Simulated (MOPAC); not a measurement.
# CHClGeN (SMILES N#[C][GeH][Cl]): AM1 (COSMO acetone)

Wanted: a geometry optimisation of CHClGeN. 

Program for the calculation: MOPAC 23.2.5.

5 further runs of the same task are left out: 5 set aside as unsound or not needed.

### Step 1. The molecule

CHClGeN: 5 atoms, total charge 0, spin state doublet. As SMILES, `N#[C][GeH][Cl]`. Geometry: a GFN2-xTB relaxation, a rough one for these elements and not checked as a minimum. The run starts from this shape.

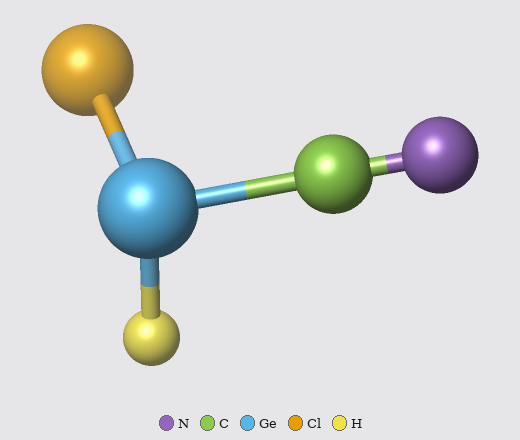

Viewed from a chosen angle; nitrogen purple, carbon green, germanium blue, chlorine amber, hydrogen yellow.

### Step 2. A geometry optimisation at AM1 (COSMO acetone)

File calc.mop:

```
GNORM=1 EPS=20.5 CYCLES=200 DOUBLET AM1 AUX(PRECISION=6) THREADS=1
optimise of CHClGeN

N      1.222000    -1.309930     1.432050
C      0.769770    -0.684150     0.587050
Ge     0.032130     0.396610    -0.904950
Cl    -2.002270    -0.227670    -0.929960
H     -0.021630     1.825150    -0.184200
```

Run with:

```
$ mopac calc.mop
```

calc.out:

```text
MOPAC v23.2.5
AM1 CALCULATION RESULTS

 *  AM1        - The AM1 Hamiltonian to be used
 *  DOUBLET    - SPIN STATE DEFINED AS A DOUBLET
 *  EPS=20.5   - USE COSMO IMPLICIT SOLVATION MODEL
 *  THREADS=1  - MULTI-THREADING NOT USED
 *  CYCLES=    - DO A MAXIMUM OF 200 STEPS
 *  GNORM      - EXIT WHEN GRADIENT NORM DROPS BELOW 1.000
 *  AUX        - OUTPUT AUXILIARY INFORMATION
GNORM=1 EPS=20.5 CYCLES=200 DOUBLET AM1 AUX(PRECISION=6) THREADS=1
 optimise of CHClGeN

   ATOM   CHEMICAL          X               Y               Z
  NUMBER   SYMBOL      (ANGSTROMS)     (ANGSTROMS)     (ANGSTROMS)

     1       N          1.22200000  *  -1.30993000  *   1.43205000  *
     2       C          0.76977000  *  -0.68415000  *   0.58705000  *
     3      Ge          0.03213000  *   0.39661000  *  -0.90495000  *
     4      Cl         -2.00227000  *  -0.22767000  *  -0.92996000  *
     5       H         -0.02163000  *   1.82515000  *  -0.18420000  *

          CARTESIAN COORDINATES

    NO.       ATOM           X           Y           Z

     1         N          1.2220     -1.3099      1.4321
     2         C          0.7698     -0.6842      0.5870
     3        Ge          0.0321      0.3966     -0.9050
     4        Cl         -2.0023     -0.2277     -0.9300
     5         H         -0.0216      1.8252     -0.1842

           Empirical Formula: C H N Ge Cl  =     5 atoms

      MOLECULAR POINT GROUP   :   C1

 DOUBLET STATE CALCULATION

          UHF CALCULATION, NO. OF ALPHA ELECTRONS =   11
                           NO. OF BETA  ELECTRONS =   10

          Geometry optimization using EF

          DIAGONAL MATRIX USED AS START HESSIAN

 CYCLE:     1 TIME:   0.008 TIME LEFT:  2.00D  GRAD.:   119.983 HEAT:  8.961250
 CYCLE:     2 TIME:   0.016 TIME LEFT:  2.00D  GRAD.:    69.160 HEAT:  7.908014
 CYCLE:     3 TIME:   0.000 TIME LEFT:  2.00D  GRAD.:    43.133 HEAT:  6.832773
 CYCLE:     4 TIME:   0.008 TIME LEFT:  2.00D  GRAD.:    26.317 HEAT:  5.617534
 CYCLE:     5 TIME:   0.000 TIME LEFT:  2.00D  GRAD.:    13.129 HEAT:  4.612416
 CYCLE:     6 TIME:   0.008 TIME LEFT:  2.00D  GRAD.:    12.857 HEAT:  4.208916
 CYCLE:     7 TIME:   0.000 TIME LEFT:  2.00D  GRAD.:    11.877 HEAT:  3.368903
 CYCLE:     8 TIME:   0.008 TIME LEFT:  2.00D  GRAD.:    10.299 HEAT:  3.015855
 CYCLE:     9 TIME:   0.000 TIME LEFT:  2.00D  GRAD.:     7.549 HEAT:  2.855661
 CYCLE:    10 TIME:   0.008 TIME LEFT:  2.00D  GRAD.:    19.627 HEAT:  2.767957
 CYCLE:    11 TIME:   0.008 TIME LEFT:  2.00D  GRAD.:     4.534 HEAT:  2.717758
 CYCLE:    12 TIME:   0.000 TIME LEFT:  2.00D  GRAD.:     6.092 HEAT:  2.702641
 CYCLE:    13 TIME:   0.008 TIME LEFT:  2.00D  GRAD.:     4.820 HEAT:  2.689848
 CYCLE:    14 TIME:   0.008 TIME LEFT:  2.00D  GRAD.:    10.663 HEAT:  2.652879
 CYCLE:    15 TIME:   0.000 TIME LEFT:  2.00D  GRAD.:     2.630 HEAT:  2.623084
 CYCLE:    16 TIME:   0.008 TIME LEFT:  2.00D  GRAD.:     2.208 HEAT:  2.610366
 CYCLE:    17 TIME:   0.008 TIME LEFT:  2.00D  GRAD.:     1.665 HEAT:  2.601816
 CYCLE:    18 TIME:   0.000 TIME LEFT:  2.00D  GRAD.:     1.651 HEAT:  2.587968
 CYCLE:    19 TIME:   0.008 TIME LEFT:  2.00D  GRAD.:     1.463 HEAT:  2.584144
 CYCLE:    20 TIME:   0.000 TIME LEFT:  2.00D  GRAD.:     0.820 HEAT:  2.581773

     GRADIENT =  0.82022 IS LESS THAN CUTOFF =  1.00000

 -------------------------------------------------------------------------------
 GNORM=1 EPS=20.5 CYCLES=200 DOUBLET AM1 AUX(PRECISION=6) THREADS=1
 optimise of CHClGeN

     GEOMETRY OPTIMISED USING EIGENVECTOR FOLLOWING (EF).
     SCF FIELD WAS ACHIEVED

                              AM1 CALCULATION

          FINAL HEAT OF FORMATION =          2.58177 KCAL/MOL =      10.80214 KJ/MOL
          VAN DER WAALS AREA      =        120.55 SQUARE ANGSTROMS

          DIELECTRIC ENERGY       =         -0.29932 EV
          COSMO AREA              =        120.55 SQUARE ANGSTROMS
          COSMO VOLUME            =        108.57 CUBIC ANGSTROMS

          GRADIENT NORM           =          0.82022          =       0.36681 PER ATOM
          IONIZATION POTENTIAL    =          9.183666 EV
          ALPHA SOMO LUMO (EV)    =         -9.184 -0.892
          BETA  SOMO LUMO (EV)    =        -12.057 -1.948
          NO. OF ALPHA ELECTRONS  =         11
          NO. OF BETA  ELECTRONS  =         10
          MOLECULAR WEIGHT        =        135.0686         POINT GROUP:  C1

          MOLECULAR DIMENSIONS (Angstroms)

            Atom       Atom       Distance
           Cl     4    N     1     4.23570
            H     5    N     1     2.78618
            N     1   Ge     3     0.53140

          SCF CALCULATIONS        =         28

          WALL-CLOCK TIME         =      0.117 SECONDS
          COMPUTATION TIME        =      0.112 SECONDS

   ATOM   CHEMICAL          X               Y               Z
  NUMBER   SYMBOL      (ANGSTROMS)     (ANGSTROMS)     (ANGSTROMS)

     1       N          1.28420333  *  -1.33927871  *   1.39090295  *
     2       C          0.79422053  *  -0.67778243  *   0.56929858  *
     3      Ge         -0.00868347  *   0.39390999  *  -0.76728724  *
     4      Cl         -2.02633626  *  -0.22667748  *  -1.00567327  *
     5       H          0.15117777  *   1.92960358  *  -0.68876334  *

                             CARTESIAN COORDINATES

   1    N        1.284203328    -1.339278712     1.390902951
   2    C        0.794220525    -0.677782430     0.569298577
   3   Ge       -0.008683473     0.393909992    -0.767287238
   4   Cl       -2.026336259    -0.226677477    -1.005673271
   5    H        0.151177772     1.929603584    -0.688763335

           Empirical Formula: C H N Ge Cl  =     5 atoms

      MOLECULAR POINT GROUP   :   C1

          ALPHA EIGENVALUES
 -36.97586 -36.36451 -20.09283 -15.28814 -14.12729 -13.89813 -13.61926 -13.18240
 -12.76677 -12.08058  -9.18367  -0.89176   0.18612   0.85473   1.64653   1.71150
   6.09850

           BETA EIGENVALUES
 -36.90743 -36.31762 -20.00694 -15.10991 -14.08405 -13.75981 -13.58256 -13.14434
 -12.53947 -12.05666  -1.94760  -0.56598   0.41661   1.11366   1.70429   1.73744
   6.10744

              NET ATOMIC CHARGES AND DIPOLE CONTRIBUTIONS

  ATOM NO.   TYPE          CHARGE      No. of ELECS.   s-Pop       p-Pop
    1          N          -0.116829        5.1168     1.81296     3.30387
    2          C          -0.343779        4.3438     1.41572     2.92806
    3         Ge           0.910098        3.0899     0.91702     2.17288
    4         Cl          -0.377163        7.3772     1.98197     5.39519
    5          H          -0.072326        1.0723     1.07233
 DIPOLE           X         Y         Z       TOTAL
 POINT-CHG.     1.548     3.333    -3.014     4.753
 HYBRID        -0.410    -0.334     1.032     1.160
 SUM            1.138     2.999    -1.981     3.770

          ATOMIC ORBITAL ELECTRON POPULATIONS

     Atom    s        px        py        pz
    1  N   1.81296   1.08169   1.10180   1.12038
    2  C   1.41572   0.95854   0.97465   0.99487
    3 Ge   0.91702   0.58371   0.78931   0.79986
    4 Cl   1.98197   1.49777   1.93669   1.96073
    5  H   1.07233

                    (SZ)    =    0.500000
                    (S**2)  =    0.755021

          ATOMIC ORBITAL SPIN POPULATIONS

    Atom   Total    s     px     py     pz
         Atomic
    1  N  0.0514  0.001  0.017  0.016  0.018
    2  C -0.0564 -0.007 -0.014 -0.014 -0.021
    3 Ge  1.0304  0.205  0.121  0.126  0.578
    4 Cl  0.0143  0.001 -0.007 -0.001  0.020
    5  H -0.0397 -0.040

 *                    *
 * JOB ENDED NORMALLY *
 *                    *

 TOTAL JOB TIME:             0.12 SECONDS

 == MOPAC DONE ==
```

Wall time 0.14 s (1 thread of Intel Xeon Platinum 8259CL at 2.50GHz (Skylake/Cascade Lake), shared host).

Steps, from the record of the run:

| step | energy from the first frame kept (eV) | largest force (eV/Å) |
| --- | --- | --- |
| 0 | 0.0000 | 3.8741 |
| 1 | -0.0457 | 1.9412 |
| 2 | -0.0923 | 1.5344 |
| 3 | -0.1450 | 0.9714 |
| 4 | -0.1886 | 0.3686 |
| 5 | -0.2061 | 0.3682 |
| 6 | -0.2425 | 0.3419 |
| 7 | -0.2578 | 0.2833 |
| 8 | -0.2648 | 0.2122 |
| 9 | -0.2686 | 0.6215 |
| 10 | -0.2707 | 0.1119 |
| 11 | -0.2714 | 0.1863 |
| 12 | -0.2720 | 0.1334 |
| 13 | -0.2736 | 0.3386 |
| 14 | -0.2748 | 0.0784 |
| 15 | -0.2754 | 0.0555 |
| 16 | -0.2758 | 0.0471 |
| 17 | -0.2764 | 0.0499 |
| 18 | -0.2765 | 0.0433 |
| 19 | -0.2766 | 0.0237 |

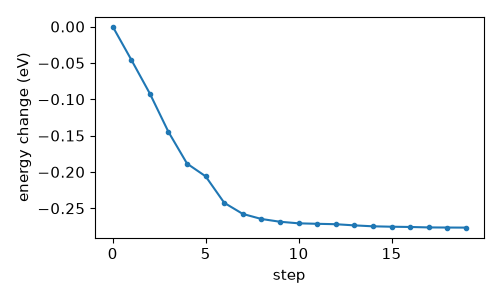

Energy along the run.

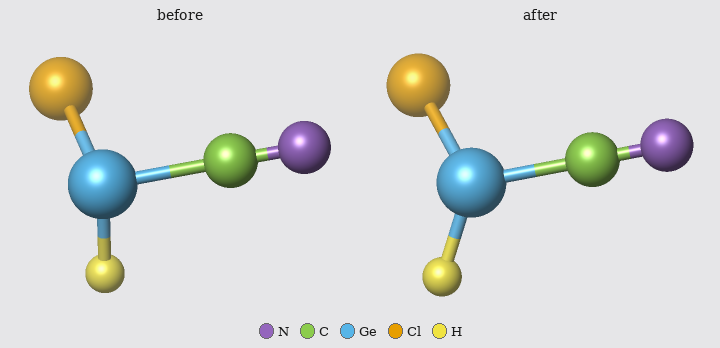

Before and after, at one scale.

After the run. Bond lengths: N1–C2 1.163 Å, C2–Ge3 1.892 Å, Ge3–Cl4 2.124 Å, Ge3–H5 1.546 Å. Angles: N1–C2–Ge3 179.8°, C2–Ge3–Cl4 108.5°, C2–Ge3–H5 118.9°, Cl4–Ge3–H5 113.2°.

### Step 3. What came out

Level: AM1 (COSMO acetone).

| quantity | value |
| --- | --- |
| dipole moment | 3.77 D |
| HOMO energy (over α and β) | -9.18 eV |
| LUMO energy (over α and β) | -1.95 eV |
| heat of formation | 2.6 kcal/mol |
| ⟨S²⟩ | 0.755 |

At the final geometry: Bond lengths: N1–C2 1.163 Å, C2–Ge3 1.892 Å, Ge3–Cl4 2.124 Å, Ge3–H5 1.546 Å. Angles: N1–C2–Ge3 179.8°, C2–Ge3–Cl4 108.5°, C2–Ge3–H5 118.9°, Cl4–Ge3–H5 113.2°. The optimisation took 19 steps and changed the energy by -0.277 eV.
